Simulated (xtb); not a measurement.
# GFN2-xTB run of C6H6 (SMILES C#CC1(C)C=C1)

What is the vertical ionisation energy of C6H6 at GFN2-xTB? 

The results are computed with xtb 6.7.1.

7 further runs of the same task are left out: 7 set aside as unsound or not needed.

### Step 1. The system as given

The species is C6H6 (12 atoms), meant as a singlet with charge 0. SMILES: `C#CC1(C)C=C1`. Geometry: relaxed at GFN2-xTB.

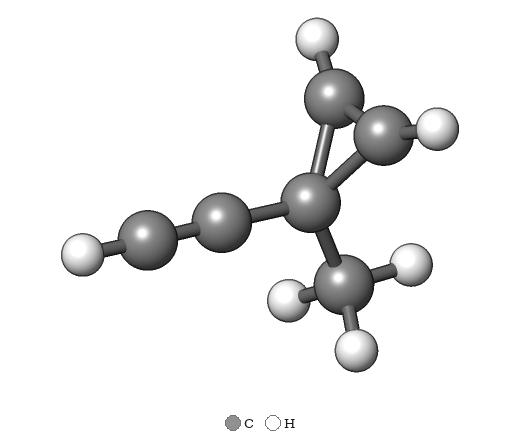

Viewed from a chosen angle; carbon grey, hydrogen white.

### Step 2. Energy and forces at GFN2-xTB

Contents of in.coord:

```
$coord angs
     0.5825700     1.5024000    -1.9350500  C
     0.3053200     0.7476600    -1.0464100  C
    -0.0217200    -0.1453300     0.0297900  C
    -0.2293800     0.5496300     1.3642100  C
    -0.7639000    -1.4193100    -0.2907700  C
     0.4993700    -1.5603400    -0.0218300  C
     0.8158500     2.1559200    -2.7217800  H
    -0.4796800    -0.1790700     2.1324500  H
    -1.0380900     1.2759800     1.2926300  H
     0.6752400     1.0780000     1.6626300  H
    -1.7040400    -1.8320300    -0.5622100  H
     1.3584700    -2.1735300     0.0963300  H
$end
```

On the command line:

```sh
$ xtb in.coord --grad --json -P 1 | tee xtb.out
```

The program printed:

```text
* xtb version 6.7.1
[...]
          :  # basis functions                  30          :
[...]
          :  # electrons                        30          :
[...]
          :  Hamiltonian                  GFN2-xTB          :
[...]
          :  net charge                          0          :
          :  unpaired electrons                  0          :
[...]
   *** convergence criteria satisfied after 11 iterations ***
[...]
         ::                     SUMMARY                     ::
         :::::::::::::::::::::::::::::::::::::::::::::::::::::
         :: total energy             -15.732101903469 Eh    ::
         :: gradient norm              0.000906050886 Eh/a0 ::
         :: HOMO-LUMO gap              4.468305420150 eV    ::
         ::.................................................::
         :: SCC energy               -16.090304745322 Eh    ::
         :: -> isotropic ES            0.003449487888 Eh    ::
         :: -> anisotropic ES          0.001900182052 Eh    ::
         :: -> anisotropic XC          0.018252355799 Eh    ::
         :: -> dispersion             -0.007068449112 Eh    ::
         :: repulsion energy           0.358202841852 Eh    ::
         :: add. restraining           0.000000000000 Eh    ::
         :: total charge               0.000000000000 e     ::
         :::::::::::::::::::::::::::::::::::::::::::::::::::::
[...]
        15        2.0000           -0.3795304             -10.3275 (HOMO)
        16                         -0.2153232              -5.8592 (LUMO)
[...]
     #   Z          covCN         q      C6AA      α(0)
     1   6 C        1.909    -0.114    34.291     9.457
     2   6 C        1.971    -0.038    32.084     9.147
     3   6 C        3.908     0.045    19.771     6.320
     4   6 C        3.756    -0.105    22.562     6.773
     5   6 C        2.887    -0.034    28.835     8.804
     6   6 C        2.887    -0.034    28.836     8.804
     7   1 H        0.928     0.068     2.112     2.273
     8   1 H        0.925     0.032     2.558     2.501
     9   1 H        0.925     0.039     2.469     2.457
    10   1 H        0.925     0.038     2.469     2.457
    11   1 H        0.927     0.052     2.296     2.370
    12   1 H        0.927     0.052     2.296     2.370
[...]
     #   Z sym  total        # sym  WBO       # sym  WBO       # sym  WBO
 ---------------------------------------------------------------------------
     1   6 C    3.974 --     2 C    2.868     7 H    0.972
     2   6 C    3.977 --     1 C    2.868     3 C    1.058
     3   6 C    3.919 --     2 C    1.058     4 C    0.987     6 C    0.905
                             5 C    0.905
     4   6 C    3.997 --     3 C    0.987     8 H    0.986     9 H    0.983
                            10 H    0.983
     5   6 C    3.950 --     6 C    1.985    11 H    0.965     3 C    0.905
     6   6 C    3.950 --     5 C    1.985    12 H    0.965     3 C    0.905
     7   1 H    0.995 --     1 C    0.972
     8   1 H    0.999 --     4 C    0.986
     9   1 H    0.999 --     4 C    0.983
    10   1 H    0.999 --     4 C    0.983
    11   1 H    0.997 --     5 C    0.965
[...]
molecular dipole:
                 x           y           z       tot (Debye)
 q only:       -0.073      -0.268       0.196
   full:       -0.076      -0.312       0.182       0.938
molecular quadrupole (traceless):
[...]
          | TOTAL ENERGY              -15.732101903469 Eh   |
          | GRADIENT NORM               0.000906050886 Eh/α |
          | HOMO-LUMO GAP               4.468305420150 eV   |
           -------------------------------------------------
[...]
```

Standard error:

```text
normal termination of xtb
```

It took 0.038 s on 1 thread of AMD EPYC 9R14 (Zen 4), shared host.

### Step 3. The doublet cation at the same level

Contents of input.xyz:

```xyz
12
start
C      0.58257     1.50240    -1.93505
C      0.30532     0.74766    -1.04641
C     -0.02172    -0.14533     0.02979
C     -0.22938     0.54963     1.36421
C     -0.76390    -1.41931    -0.29077
C      0.49937    -1.56034    -0.02183
H      0.81585     2.15592    -2.72178
H     -0.47968    -0.17907     2.13245
H     -1.03809     1.27598     1.29263
H      0.67524     1.07800     1.66263
H     -1.70404    -1.83203    -0.56221
H      1.35847    -2.17353     0.09633
```

On the command line:

```sh
$ xtb --chrg 1 --uhf 1 --grad --gfn 2 -P 1 -- input.xyz | tee xtb.out
```

The program printed (excerpt; [...] marks lines left out):

```text
* xtb version 6.7.1
[...]
          :  # basis functions                  30          :
[...]
          :  # electrons                        29          :
[...]
          :  Hamiltonian                  GFN2-xTB          :
[...]
          :  net charge                          1          :
          :  unpaired electrons                  1          :
[...]
   *** convergence criteria satisfied after 12 iterations ***
[...]
         ::                     SUMMARY                     ::
         :::::::::::::::::::::::::::::::::::::::::::::::::::::
         :: total energy             -15.234596808418 Eh    ::
         :: gradient norm              0.108569176986 Eh/a0 ::
         :: HOMO-LUMO gap              4.607334645981 eV    ::
         ::.................................................::
         :: SCC energy               -15.592799650271 Eh    ::
         :: -> isotropic ES            0.097445849296 Eh    ::
         :: -> anisotropic ES         -0.020722609638 Eh    ::
         :: -> anisotropic XC          0.022303879860 Eh    ::
         :: -> dispersion             -0.006015164976 Eh    ::
         :: repulsion energy           0.358202841852 Eh    ::
         :: add. restraining           0.000000000000 Eh    ::
         :: total charge               1.000000000578 e     ::
         :::::::::::::::::::::::::::::::::::::::::::::::::::::
[...]
        15        1.0003           -0.6120961             -16.6560 (HOMO)
        16                         -0.4427797             -12.0486 (LUMO)
[...]
molecular dipole:
                 x           y           z       tot (Debye)
 q only:        0.050      -0.169      -0.324
   full:        0.062      -0.175      -0.384       1.086
molecular quadrupole (traceless):
[...]
          | TOTAL ENERGY              -15.234596808418 Eh   |
          | GRADIENT NORM               0.108569176986 Eh/α |
          | HOMO-LUMO GAP               4.607334645981 eV   |
           -------------------------------------------------
[...]
```

Standard error:

```text
normal termination of xtb
```

Wall time 0.031 s (1 thread of AMD EPYC 9R14 (Zen 4), shared host).

### Step 4. Outcome

At GFN2-xTB:

| quantity | value |
| --- | --- |
| singlet C6H6: total energy | -15.73210 Eh |
| singlet C6H6: dipole moment | 0.94 D |
| singlet C6H6: HOMO energy | -10.33 eV |
| singlet C6H6: LUMO energy | -5.86 eV |
| singlet C6H6: HOMO–LUMO gap | 4.47 eV |
| singlet C6H6: dispersion energy | -18.56 kJ/mol |
| singlet C6H6: largest force on an atom | 0.027 eV/Å |
| singlet C6H6: mean polarisability (D4 model) | 63.7 bohr³ |
| doublet cation: total energy | -15.23460 Eh |
| doublet cation: HOMO energy (partly filled) | -16.66 eV |
| doublet cation: LUMO energy | -12.05 eV |
| doublet cation: dispersion energy | -15.79 kJ/mol |
| doublet cation: largest force on an atom | 3.593 eV/Å |
| doublet cation: mean polarisability (D4 model) | 59.0 bohr³ |
| vertical ionisation energy (to the doublet cation) | 13.538 eV |

The vertical ionisation energy comes to 13.54 eV (1306 kJ/mol). No empirical shift is applied, and without it xTB methods put this difference several eV too high.
